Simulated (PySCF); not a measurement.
# Run report: Si₂N₄H₉F₂ (charge +1), geometry relaxation (part 1 of 2)

Si₂N₄H₉F₂, charge +1, computed with PBE0-D3(BJ)/def2-SVP geometry optimisation, gas phase (PySCF 2.14.0).

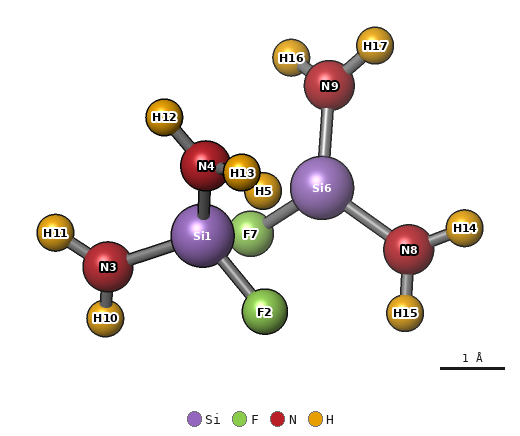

The starting structure (ball-and-stick view, seen at a tilt; atoms are numbered from 1 in the order of the input). Sticks are drawn by distance; a stretched bond gets none, so the picture shows separate pieces. Bond lengths as drawn: F–Si 1.56 to 1.58 Å, H–N 0.95 to 1.02 Å and N–Si 1.66 to 1.72 Å.

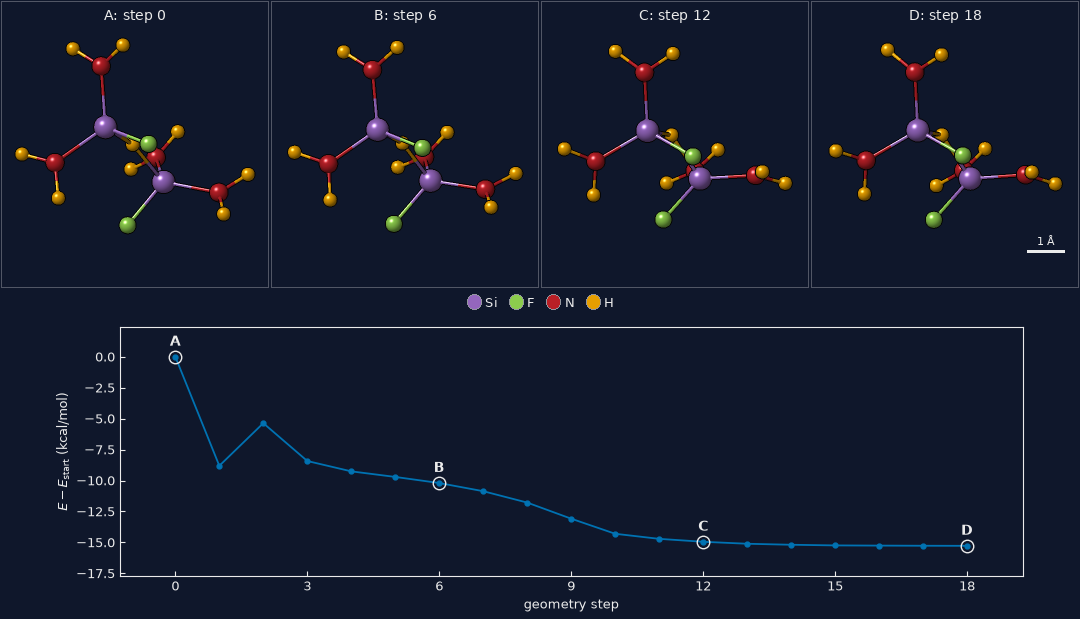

Frames of the relaxation (ball-and-stick view, seen at a tilt) above the curves, on which the letters mark them (steps are counted from 0).

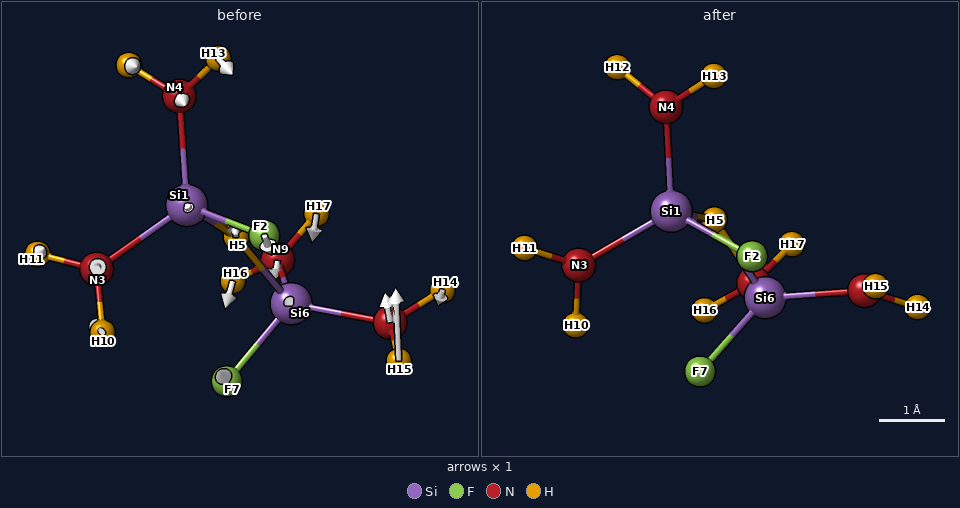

Before (left) and after (right) the relaxation, at one scale (ball-and-stick view, seen at a tilt). The white arrows give the displacements, at true length. The energy falls by 15.3 kcal/mol in 18 geometry steps. Largest force component: 4.5 eV/Å at the start, 0.016 eV/Å at the end. H15 moves most after the best rigid fit: 1.21 Å. By element the largest moves are H 1.21 Å, N 0.53 Å, F 0.48 Å, Si 0.20 Å. Among the contacts that change: H5–Si6 1.730 → 1.635 Å, N4–H13 0.947 → 1.015 Å, Si1–N3 1.721 → 1.665 Å, Si1–F2 1.563 → 1.611 Å. Among the angles that change: Si1–H5–Si6 157.1° → 133.0°, F7–Si6–N8 112.4° → 120.0°, F2–Si1–N3 112.5° → 119.9°. (Atoms are counted from 1 in the order of the input.)

The input that produced these results follows, with the program's output.

**The input**
```
{"job": {"xc": "PBE0", "basis": "def2-SVP", "d3": "d3bj", "grid": 2, "kind": "geom", "shake": 0.01}, "charge": 1, "multiplicity": 1}
Si     0.588034     1.586820    -0.135447
F      1.631196     1.309167     0.994828
N     -0.705897     2.591117     0.393442
N      1.334674     1.829388    -1.641077
H      0.003819    -0.038545    -0.156441
Si    -0.583001    -1.529159     0.496429
F     -1.706162    -0.809305     1.338221
N      0.635207    -2.184503     1.472951
N     -1.218287    -2.350638    -0.803192
H     -1.000170     2.586858     1.371122
H     -1.342357     3.063435    -0.195914
H      0.833338     2.144615    -2.458325
H      2.271750     1.785868    -1.768416
H      1.279686    -2.861859     1.170960
H      0.865633    -1.797111     2.367941
H     -2.204642    -2.358526    -1.011701
H     -0.692335    -2.967821    -1.415290
```

The first line tells a small driver script what to run in PySCF; the rest is the geometry in Å.

Launch command:
```bash
OMP_NUM_THREADS=1 python <driver script> task.json out
```

**The program's output**
```
step   0  E = -1001.89876648  max force = 0.087206
step   1  E = -1001.91280605  max force = 0.010192
step   2  E = -1001.90731726  max force = 0.017044
step   3  E = -1001.91218871  max force = 0.010384
step   4  E = -1001.91352071  max force = 0.004923
step   5  E = -1001.91423816  max force = 0.001936
step   6  E = -1001.91502417  max force = 0.002368
step   7  E = -1001.91607533  max force = 0.001866
step   8  E = -1001.91754088  max force = 0.002941
step   9  E = -1001.91961370  max force = 0.004525
step  10  E = -1001.92155672  max force = 0.004776
step  11  E = -1001.92220915  max force = 0.002473
step  12  E = -1001.92258611  max force = 0.001653
step  13  E = -1001.92284050  max force = 0.002268
step  14  E = -1001.92297022  max force = 0.001354
step  15  E = -1001.92305403  max force = 0.000596
step  16  E = -1001.92307859  max force = 0.000477
step  17  E = -1001.92309816  max force = 0.000516
step  18  E = -1001.92310793  max force = 0.000308
optimisation converged
```

**Trajectory as extended XYZ (Å, eV, eV/Å), 19 frames, from step=0 to step=18**
```
17
Properties=species:S:1:pos:R:3:forces:R:3 step=0 energy=-27263.05409
Si    0.5880    1.5868   -0.1354   -1.7163   0.6108  -1.1664
F     1.6312    1.3092    0.9948    0.9536  -0.2374   1.1044
N    -0.7059    2.5911    0.3934    1.9122  -1.6077   0.4648
N     1.3347    1.8294   -1.6411   -4.4843   0.0741   1.4049
H     0.0038   -0.0386   -0.1564    0.0652   0.0895   0.0936
Si   -0.5830   -1.5292    0.4964    1.0928   0.1096   0.1057
F    -1.7062   -0.8093    1.3382   -0.6041   0.4083   0.5028
N     0.6352   -2.1845    1.4729   -1.6713   1.1540  -0.7149
N    -1.2183   -2.3506   -0.8032    0.5678  -0.2944  -0.1847
H    -1.0002    2.5869    1.3711    0.0713  -0.0891  -0.2346
H    -1.3424    3.0634   -0.1959   -0.7823   0.6582  -0.8621
H     0.8333    2.1446   -2.4583   -0.1056   0.0784  -0.1781
H     2.2717    1.7859   -1.7684    3.9053  -0.2832  -0.4205
H     1.2797   -2.8619    1.1710    1.0232  -1.1806  -0.5025
H     0.8656   -1.7971    2.3679    0.1343   0.3413   0.5342
H    -2.2046   -2.3585   -1.0117   -0.3440   0.1263  -0.0133
H    -0.6923   -2.9678   -1.4153   -0.0176   0.0420   0.0665
17
Properties=species:S:1:pos:R:3:forces:R:3 step=1 energy=-27263.43612
Si    0.5645    1.5079   -0.0968   -0.0871   0.1844  -0.1190
F     1.6268    1.2161    1.0598   -0.0077  -0.0533  -0.0222
N    -0.7008    2.4788    0.3936   -0.0757  -0.1642   0.0449
N     1.2524    1.7797   -1.5949   -0.4126  -0.0915   0.2067
H     0.0037   -0.0588   -0.1538    0.1589   0.3899  -0.1571
Si   -0.5744   -1.4085    0.4831    0.0688  -0.5241   0.2507
F    -1.7141   -0.6817    1.3410    0.0337   0.0019  -0.0474
N     0.6347   -2.0962    1.4118   -0.0205   0.2675   0.0541
N    -1.1644   -2.3043   -0.7957   -0.1652   0.1433  -0.0297
H    -1.0327    2.4775    1.3532   -0.0622  -0.0473   0.0038
H    -1.3227    2.9807   -0.2323    0.0982   0.0363  -0.0031
H     0.7592    2.1097   -2.4161   -0.0462   0.0257   0.0012
H     2.2468    1.7203   -1.7332    0.4534  -0.1083  -0.0783
H     1.2622   -2.8254    1.0936   -0.0645  -0.0913  -0.0112
H     0.9044   -1.7147    2.3135    0.0703   0.0365  -0.0358
H    -2.1565   -2.3207   -1.0108    0.0173   0.0395  -0.0633
H    -0.6227   -2.9322   -1.3765    0.0410  -0.0451   0.0055
17
Properties=species:S:1:pos:R:3:forces:R:3 step=2 energy=-27263.28677
Si    0.5791    1.5816   -0.1146   -0.3572  -0.8131  -0.0494
F     1.6204    1.2368    1.0466    0.2065   0.1511   0.1725
N    -0.7177    2.4991    0.3888   -0.1364   0.1555   0.0514
N     1.2741    1.8245   -1.6082    0.0844   0.2888  -0.1134
H     0.0479    0.0558   -0.2736   -0.3971  -0.8765   0.5971
Si   -0.5981   -1.5068    0.5431    0.2677   0.8222  -0.4714
F    -1.7133   -0.7241    1.3822    0.1680  -0.0689  -0.1286
N     0.6450   -2.1366    1.4606   -0.1694   0.1784  -0.1679
N    -1.1941   -2.3429   -0.7738    0.0506   0.0178   0.2005
H    -1.0871    2.4445    1.3339    0.0123  -0.0315  -0.0547
H    -1.3226    3.0229   -0.2341    0.0753   0.0970   0.0081
H     0.7681    2.1467   -2.4251    0.0696   0.0524  -0.0196
H     2.2704    1.7180   -1.7619    0.0276  -0.0071  -0.0462
H     1.2506   -2.8825    1.1378    0.0174  -0.0764   0.0228
H     0.9667   -1.7016    2.3199    0.0435   0.0448  -0.0220
H    -2.1719   -2.3116   -1.0448   -0.0152   0.0895   0.0155
H    -0.6470   -2.9605   -1.3625    0.0523  -0.0242   0.0054
17
Properties=species:S:1:pos:R:3:forces:R:3 step=3 energy=-27263.41932
Si    0.5679    1.5450   -0.1090   -0.1685  -0.3386   0.0249
F     1.6207    1.2290    1.0502    0.1067   0.0450   0.0884
N    -0.7104    2.4886    0.3944   -0.1244   0.0107   0.0374
N     1.2650    1.7961   -1.6011   -0.0452   0.1181  -0.0459
H     0.0267    0.0026   -0.2192   -0.2306  -0.5340   0.3276
Si   -0.5786   -1.4583    0.5079    0.1545   0.4404  -0.2222
F    -1.7071   -0.7056    1.3566    0.0885  -0.0089  -0.0718
N     0.6418   -2.1135    1.4388   -0.0560   0.1745  -0.0928
N    -1.1826   -2.3208   -0.7881    0.0240   0.0391   0.0669
H    -1.0569    2.4640    1.3493   -0.0130  -0.0458  -0.0386
H    -1.3269    2.9982   -0.2289    0.0679   0.0802  -0.0058
H     0.7633    2.1216   -2.4194    0.0426   0.0386  -0.0212
H     2.2646    1.7176   -1.7450    0.0773  -0.0427  -0.0418
H     1.2621   -2.8475    1.1167   -0.0127  -0.0773   0.0248
H     0.9287   -1.7095    2.3252    0.0564   0.0442  -0.0353
H    -2.1693   -2.3176   -1.0267   -0.0016   0.0807  -0.0048
H    -0.6408   -2.9450   -1.3745    0.0340  -0.0240   0.0102
17
Properties=species:S:1:pos:R:3:forces:R:3 step=4 energy=-27263.45557
Si    0.5611    1.5246   -0.1008   -0.0959  -0.1664  -0.0396
F     1.6165    1.2106    1.0576    0.0494   0.0261   0.0392
N    -0.7146    2.4766    0.3958   -0.0891  -0.0453   0.0196
N     1.2581    1.7848   -1.5946   -0.0195   0.0391   0.0240
H     0.0110   -0.0223   -0.1961   -0.0788  -0.2503   0.1564
Si   -0.5707   -1.4414    0.4997    0.0678   0.2532  -0.1089
F    -1.6981   -0.6888    1.3487    0.0143  -0.0047  -0.0147
N     0.6471   -2.0989    1.4309    0.0129   0.1116  -0.0809
N    -1.1769   -2.3083   -0.7915    0.0197   0.0007   0.0052
H    -1.0649    2.4597    1.3489   -0.0267  -0.0553  -0.0128
H    -1.3251    2.9875   -0.2327    0.0705   0.0744  -0.0081
H     0.7578    2.1156   -2.4122    0.0353   0.0265   0.0071
H     2.2595    1.7085   -1.7406   -0.0026  -0.0495  -0.0174
H     1.2625   -2.8380    1.1090   -0.0345  -0.0610   0.0463
H     0.9374   -1.6964    2.3167    0.0548   0.0421  -0.0383
H    -2.1638   -2.3061   -1.0304    0.0108   0.0756  -0.0003
H    -0.6347   -2.9357   -1.3749    0.0118  -0.0168   0.0233
17
Properties=species:S:1:pos:R:3:forces:R:3 step=5 energy=-27263.47509
Si    0.5513    1.4975   -0.0930   -0.0277   0.0020  -0.0169
F     1.6057    1.1826    1.0669    0.0026   0.0063   0.0095
N    -0.7250    2.4520    0.3976   -0.0699  -0.0950   0.0061
N     1.2520    1.7671   -1.5831    0.0152   0.0010   0.0113
H     0.0087   -0.0528   -0.1918    0.0415   0.0995  -0.0107
Si   -0.5624   -1.4157    0.4909   -0.0167  -0.0935   0.0365
F    -1.6893   -0.6668    1.3443   -0.0106   0.0134   0.0021
N     0.6576   -2.0736    1.4185    0.0671   0.0651  -0.0396
N    -1.1725   -2.2885   -0.7943    0.0098  -0.0133  -0.0182
H    -1.0854    2.4345    1.3469   -0.0332  -0.0605  -0.0101
H    -1.3223    2.9726   -0.2359    0.0680   0.0685  -0.0018
H     0.7548    2.1040   -2.4004    0.0242   0.0227   0.0116
H     2.2542    1.6895   -1.7299   -0.0420  -0.0548  -0.0006
H     1.2646   -2.8248    1.1079   -0.0681  -0.0496   0.0342
H     0.9557   -1.6659    2.2990    0.0486   0.0489  -0.0279
H    -2.1599   -2.2808   -1.0293    0.0059   0.0493  -0.0172
H    -0.6328   -2.9211   -1.3749   -0.0146  -0.0101   0.0318
17
Properties=species:S:1:pos:R:3:forces:R:3 step=6 energy=-27263.49648
Si    0.5346    1.4826   -0.0851    0.0115   0.0168   0.0065
F     1.5789    1.1627    1.0836    0.0153  -0.0036   0.0187
N    -0.7522    2.4235    0.4004   -0.0585  -0.0621  -0.0290
N     1.2506    1.7540   -1.5668    0.0962   0.0316  -0.0338
H     0.0002   -0.0557   -0.2000    0.0784   0.1010  -0.0667
Si   -0.5496   -1.4115    0.4863   -0.0968  -0.0233   0.0657
F    -1.6653   -0.6471    1.3410   -0.0673  -0.0007   0.0411
N     0.6849   -2.0463    1.4076    0.0846  -0.0272  -0.0800
N    -1.1755   -2.2788   -0.7943    0.0707  -0.0630   0.0116
H    -1.1383    2.3771    1.3385   -0.0364  -0.0503  -0.0209
H    -1.3199    2.9769   -0.2320    0.0496   0.0740   0.0112
H     0.7657    2.1021   -2.3869    0.0204   0.0213   0.0180
H     2.2529    1.6534   -1.7110   -0.1218  -0.0330   0.0242
H     1.2591   -2.8313    1.1194   -0.0545  -0.0465   0.0485
H     1.0170   -1.6058    2.2600    0.0338   0.0432  -0.0370
H    -2.1593   -2.2460   -1.0417    0.0003   0.0398  -0.0001
H    -0.6422   -2.9189   -1.3727   -0.0257  -0.0179   0.0220
17
Properties=species:S:1:pos:R:3:forces:R:3 step=7 energy=-27263.52509
Si    0.5218    1.4660   -0.0806    0.0311   0.0739  -0.0062
F     1.5479    1.1384    1.1042    0.0130  -0.0120   0.0112
N    -0.7851    2.3856    0.3918   -0.0257  -0.0571  -0.0642
N     1.2610    1.7579   -1.5473    0.0687   0.0638  -0.0156
H     0.0144   -0.0639   -0.2351   -0.0278  -0.0036   0.0048
Si   -0.5465   -1.4035    0.4875   -0.0146   0.0157   0.0484
F    -1.6517   -0.6330    1.3529   -0.0221   0.0260  -0.0192
N     0.7145   -2.0159    1.3855    0.0960  -0.0537  -0.0365
N    -1.1866   -2.2777   -0.7792    0.0322  -0.0602   0.0455
H    -1.2106    2.2931    1.3089   -0.0480  -0.0315  -0.0189
H    -1.3087    2.9905   -0.2312    0.0424   0.0681   0.0241
H     0.7945    2.1218   -2.3709   -0.0009   0.0237   0.0227
H     2.2602    1.6317   -1.6840   -0.0621  -0.0242   0.0242
H     1.2441   -2.8454    1.1399   -0.0660  -0.0423   0.0247
H     1.0944   -1.5318    2.1932    0.0261   0.0351  -0.0340
H    -2.1670   -2.2123   -1.0323   -0.0074  -0.0045  -0.0217
H    -0.6637   -2.9281   -1.3553   -0.0350  -0.0171   0.0107
```

Cost: the PBE0-D3(BJ)/def2-SVP geometry optimisation behind this (17 atoms in its input) took 6.7 min of wall time on one thread of Arm Neoverse V2, with a peak memory of 0.9 GiB. The host was shared with other jobs.
